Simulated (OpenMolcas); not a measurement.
# HF (hydrogen fluoride), step by step

Wanted: the energy (UHF/3-21G), then a single-point energy (CASSCF(2,2)/3-21G), then a single-point energy (CASPT2(2,2)/3-21G), then the energy (SC-NEVPT2(2,2)/3-21G), then the energy (MRCI(2,2)/3-21G) of HF (hydrogen fluoride). 

Program for the calculation: OpenMolcas 26.06.

## Step 1: The system as given

The species is HF (2 atoms), meant as a singlet with charge 0. SMILES: `F`. The F1–H2 distance was set to 1.610 Å, away from the relaxed value.

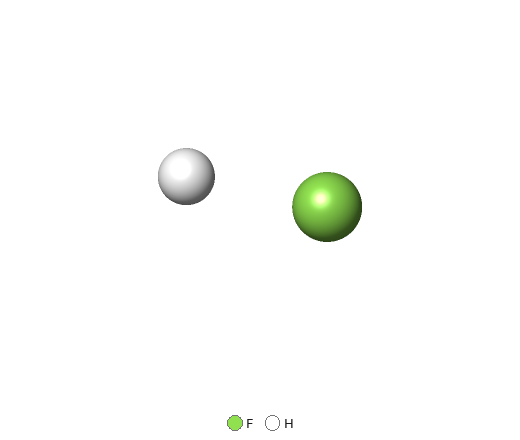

Viewed from a chosen angle; fluorine green, hydrogen white.

## Step 2: A single-point energy at UHF/3-21G (run 1)

Contents of geom.xyz:

```xyz
2

F     -0.974973     0.361490    -0.490986
H      0.390000    -0.144600     0.196400
```

Contents of step1.inp:

```
* FH Hartree-Fock

&GATEWAY
  BasLib=$CurrDir
  Coord=geom.xyz
  Basis=3-21G
  Group=NoSym

&SEWARD

&SCF
  UHF
  Scramble=0.25
  PrOrbitals=1 1
```

The basis set 3-21G is read from a file made from the Basis Set Exchange's data (not shown).

On the command line:

```console
$ export MOLCAS_MEM=1860
$ pymolcas step1.inp > step1.log
```

Output:

```text
--- Start Module: gateway ---
[...]
--- Stop Module: gateway /rc=_RC_ALL_IS_WELL_ ---
--- Start Module: seward ---
[...]
      Basis functions           11
--- Stop Module: seward /rc=_RC_ALL_IS_WELL_ ---
--- Start Module: scf ---
[...]
       Convergence after  42 Iterations
[...]
::    Total SCF energy                                -99.3542450912
[...]
      Total spin, S                                     0.4916675816
[...]
      Total electronic charge=   10.000000
      Total            charge=   -0.000000
[...]
      Dipole Moment (debye):
      Origin of the operator (angstrom)=   -0.9062    0.3360   -0.4564
                   X=  5.8491E-01               Y= -2.1687E-01               Z=  2.9456E-01           Total=  6.8987E-01
      Quadrupole Moment (debye*angstrom):
[...]
--- Stop Module: scf /rc=_RC_ALL_IS_WELL_ ---
[...]
```

It took 2.2 s on 1 thread of Arm Neoverse V1, shared host; peak memory 0.37 GiB.

## Step 3: A single-point energy at CASSCF(2,2)/3-21G (run 2)

geom.xyz is that of step 2.

Contents of step2.input:

```
* FH CASSCF

&GATEWAY
 BasLib=$CurrDir
 Coord=geom.xyz
 Basis=3-21G
 Group=NoSym

&SEWARD

&RASSCF
 FileOrb=$CurrDir/step1.UnaOrb
 Spin=1
 Nactel=2 0 0
 Inactive=4
 Ras2=2
 OrbListing=Nothing
```

The basis set 3-21G is read from a file made from the Basis Set Exchange's data (not shown).

On the command line:

```console
$ export MOLCAS_MEM=1860
$ pymolcas step2.input > step2.log
```

Output:

```text
--- Start Module: gateway ---
[...]
--- Stop Module: gateway /rc=_RC_ALL_IS_WELL_ ---
--- Start Module: seward ---
[...]
      Basis functions           11
--- Stop Module: seward /rc=_RC_ALL_IS_WELL_ ---
--- Start Module: rasscf ---
[...]
      Number of active orbitals                  2
[...]
      Spin quantum number                      0.0
[...]
      Active orbitals                            2
[...]
      Number of CSFs                             3
[...]
      Number of root(s) required                 1
[...]
      Convergence after  8 iterations
[...]
      printout of CI-coefficients larger than  0.05 for root  1
      energy=     -99.390829
      conf/sym  11     Coeff  Weight
             1  20  -0.93209 0.86880
             3  02   0.36222 0.13120
      Natural orbitals and occupation numbers for root  1
      sym 1:   1.737595   0.262405
      ************************************************************************************************************************
      *                                                    Final results                                                     *
[...]
::    RASSCF root number  1 Total energy:    -99.39082920
[...]
      Total electronic charge=   10.000000
      Total            charge=   -0.000000
[...]
      Dipole Moment (debye):
      Origin of the operator (angstrom)=   -0.9062    0.3360   -0.4564
                   X=  8.6992E-01               Y= -3.2254E-01               Z=  4.3808E-01           Total=  1.0260E+00
      Quadrupole Moment (debye*angstrom):
[...]
--- Stop Module: rasscf /rc=_RC_ALL_IS_WELL_ ---
[...]
```

It took 1.6 s on 1 thread of Arm Neoverse V1, shared host; peak memory 0.37 GiB.

## Step 4: The energy at CASPT2(2,2)/3-21G (run 3)

geom.xyz is that of step 3.

Contents of step3.input:

```
* FH CASPT2
&GATEWAY
BasLib=$CurrDir
Coord=geom.xyz
Basis=3-21G
Group=NoSym
&SEWARD
&RASSCF
FileOrb=$CurrDir/step2.RasOrb
Spin=1
Nactel=2 0 0
Inactive=4
Ras2=2
OrbListing=Nothing
&CASPT2
Imaginary=0.1
Frozen=1
```

The basis set 3-21G is read from a file made from the Basis Set Exchange's data (not shown).

On the command line:

```console
$ export MOLCAS_MEM=1860
$ pymolcas step3.input > step3.log
```

Output:

```text
--- Start Module: gateway ---
[...]
--- Stop Module: gateway /rc=_RC_ALL_IS_WELL_ ---
[...]
      Basis functions           11
[...]
--- Start Module: rasscf ---
[...]
      Number of active orbitals                  2
[...]
      Spin quantum number                      0.0
[...]
      Active orbitals                            2
[...]
      Number of CSFs                             3
[...]
      Number of root(s) required                 1
[...]
      Convergence after  4 iterations
[...]
      printout of CI-coefficients larger than  0.05 for root  1
      energy=     -99.390829
      conf/sym  11     Coeff  Weight
             1  20  -0.93209 0.86880
             3  02   0.36222 0.13120
      Natural orbitals and occupation numbers for root  1
      sym 1:   1.737595   0.262405
      ************************************************************************************************************************
      *                                                    Final results                                                     *
[...]
::    RASSCF root number  1 Total energy:    -99.39082920
[...]
      Total electronic charge=   10.000000
      Total            charge=   -0.000000
[...]
      Dipole Moment (debye):
      Origin of the operator (angstrom)=   -0.9062    0.3360   -0.4564
                   X=  8.6994E-01               Y= -3.2255E-01               Z=  4.3809E-01           Total=  1.0260E+00
      Quadrupole Moment (debye*angstrom):
[...]
--- Stop Module: rasscf /rc=_RC_ALL_IS_WELL_ ---
--- Start Module: caspt2 ---
[...]
      E2 (Variational):          -0.0889128662
      Total energy:             -99.4797420618
[...]
      Reference weight:           0.98477
[...]
::    CASPT2 Root  1     Total energy:    -99.47974206
[...]
--- Stop Module: caspt2 /rc=_RC_ALL_IS_WELL_ ---
[...]
```

Run time: 1.6 s. Hardware: 1 thread of Arm Neoverse V1, shared host; peak memory 0.37 GiB.

## Step 5: The energy at SC-NEVPT2(2,2)/3-21G (run 4)

geom.xyz is that of step 4.

Contents of step4.input:

```
&GATEWAY
  BasLib=$CurrDir
  Coord=geom.xyz
  Basis=3-21G
  Group=NoSym

&SEWARD

&RASSCF
  FileOrb=$CurrDir/step2.RasOrb
  Spin=1
  Nactel=2 0 0
  Inactive=4
  Ras2=2
  OrbListing=Nothing

&CASPT2
  SC-NEVPT2
  Frozen=1
```

The basis set 3-21G is read from a file made from the Basis Set Exchange's data (not shown).

On the command line:

```console
$ export MOLCAS_MEM=1860
$ pymolcas step4.input > step4.log
```

Output:

```text
--- Start Module: gateway ---
[...]
--- Stop Module: gateway /rc=_RC_ALL_IS_WELL_ ---
[...]
      Basis functions           11
[...]
--- Start Module: rasscf ---
[...]
      Number of active orbitals                  2
[...]
      Spin quantum number                      0.0
[...]
      Active orbitals                            2
[...]
      Number of CSFs                             3
[...]
      Number of root(s) required                 1
[...]
      Convergence after  4 iterations
[...]
      printout of CI-coefficients larger than  0.05 for root  1
      energy=     -99.390829
      conf/sym  11     Coeff  Weight
             1  20  -0.93209 0.86880
             3  02   0.36222 0.13120
      Natural orbitals and occupation numbers for root  1
      sym 1:   1.737595   0.262405
      ************************************************************************************************************************
      *                                                    Final results                                                     *
[...]
::    RASSCF root number  1 Total energy:    -99.39082920
[...]
      Total electronic charge=   10.000000
      Total            charge=   -0.000000
[...]
      Dipole Moment (debye):
      Origin of the operator (angstrom)=   -0.9062    0.3360   -0.4564
                   X=  8.6994E-01               Y= -3.2255E-01               Z=  4.3809E-01           Total=  1.0260E+00
      Quadrupole Moment (debye*angstrom):
[...]
--- Stop Module: rasscf /rc=_RC_ALL_IS_WELL_ ---
--- Start Module: caspt2 ---
[...]
      E2 (Variational):          -0.0887037808
[...]
      E2 (Variational):          -0.0886654644
      Total energy:             -99.4794946600
[...]
      Reference weight:           0.98489
[...]
::    SC-NEVPT2 Root  1     Total energy:    -99.47949466
[...]
--- Stop Module: caspt2 /rc=_RC_ALL_IS_WELL_ ---
[...]
```

Wall time 1.6 s (1 thread of Arm Neoverse V1, shared host); peak memory 0.37 GiB.

## Step 6: The energy at MRCI(2,2)/3-21G (run 5)

geom.xyz is that of step 5.

Contents of step5.inp:

```
&GATEWAY
BASLIB=$CurrDir
COORD=geom.xyz
BASIS=3-21G
GROUP=NoSym
&SEWARD
&RASSCF
FILEORB=$CurrDir/step2.RasOrb
SPIN=1
NACTEL=2 0 0
INACTIVE=4
RAS2=2
ORBLISTING=Nothing
&MOTRA
LUMORB
FROZEN=1
&GUGA
ELECTRONS=8
SPIN=1
INACTIVE=3
ACTIVE=2
CIALL=1
&MRCI
SDCI
```

The basis set 3-21G is read from a file made from the Basis Set Exchange's data (not shown).

On the command line:

```console
$ export MOLCAS_MEM=1860
$ pymolcas step5.inp > step5.log
```

Output:

```text
--- Start Module: gateway ---
[...]
--- Stop Module: gateway /rc=_RC_ALL_IS_WELL_ ---
[...]
      Basis functions           11
[...]
      Number of active orbitals                  2
[...]
      Spin quantum number                      0.0
[...]
      Active orbitals                            2
[...]
      Number of CSFs                             3
[...]
      Number of root(s) required                 1
[...]
      Convergence after  4 iterations
[...]
      printout of CI-coefficients larger than  0.05 for root  1
      energy=     -99.390829
      conf/sym  11     Coeff  Weight
             1  20  -0.93209 0.86880
             3  02   0.36222 0.13120
      Natural orbitals and occupation numbers for root  1
      sym 1:   1.737595   0.262405
      ************************************************************************************************************************
      *                                                    Final results                                                     *
[...]
::    RASSCF root number  1 Total energy:    -99.39082920
[...]
      Dipole Moment (debye):
      Origin of the operator (angstrom)=   -0.9062    0.3360   -0.4564
                   X=  8.6994E-01               Y= -3.2255E-01               Z=  4.3809E-01           Total=  1.0260E+00
      Quadrupole Moment (debye*angstrom):
[...]
--- Start Module: guga ---
[...]
--- Stop Module: guga /rc=_RC_ALL_IS_WELL_ ---
[...]
       (But an ACPF correction will be computed)
       USE THE DEFAULT ACPF G-VALUE GFAC=  0.25000000000000000
[...]
                      CI ENERGY:   -99.48161570
[...]
                ACPF CORRECTION:    -0.00110715
[...]
      Total electronic charge=   10.000000
      Total            charge=   -0.000000
[...]
     ACPF CORRECTION:     -0.00110715
[...]
  CI State   1     Total energy:    -99.48161570     QDav:     -0.00148222     QACPF:     -0.00110715
[...]
```

Wall time 1.7 s (1 thread of Arm Neoverse V1, shared host); peak memory 0.37 GiB.

## Step 7: What came out

| quantity | value |
| --- | --- |
| run 1, UHF/3-21G: total energy | -99.35425 Eh |
| run 1, UHF/3-21G: dipole moment | 0.69 D |
| run 1, UHF/3-21G: HOMO energy | -14.01 eV |
| run 1, UHF/3-21G: LUMO energy | 3.33 eV |
| run 1, UHF/3-21G: HOMO–LUMO gap | 17.33 eV |
| run 1, UHF/3-21G: ⟨S²⟩ | 0.733 |
| run 2, CASSCF(2,2)/3-21G: total energy | -99.39083 Eh |
| run 2, CASSCF(2,2)/3-21G: dipole moment (CASSCF density) | 1.03 D |
| run 3, CASPT2(2,2)/3-21G: total energy | -99.47974 Eh |
| run 3, CASPT2(2,2)/3-21G: dipole moment (CASSCF density) | 1.03 D |
| run 4, SC-NEVPT2(2,2)/3-21G: total energy | -99.47949 Eh |
| run 4, SC-NEVPT2(2,2)/3-21G: dipole moment (CASSCF density) | 1.03 D |
| run 5, MRCI(2,2)/3-21G: total energy | -99.48162 Eh |
| run 5, MRCI(2,2)/3-21G: dipole moment (CASSCF density) | 1.03 D |

What this shows: ⟨S²⟩ (run 1, UHF/3-21G) is 0.73 where a pure singlet has 0.00: the reference is spin-contaminated.
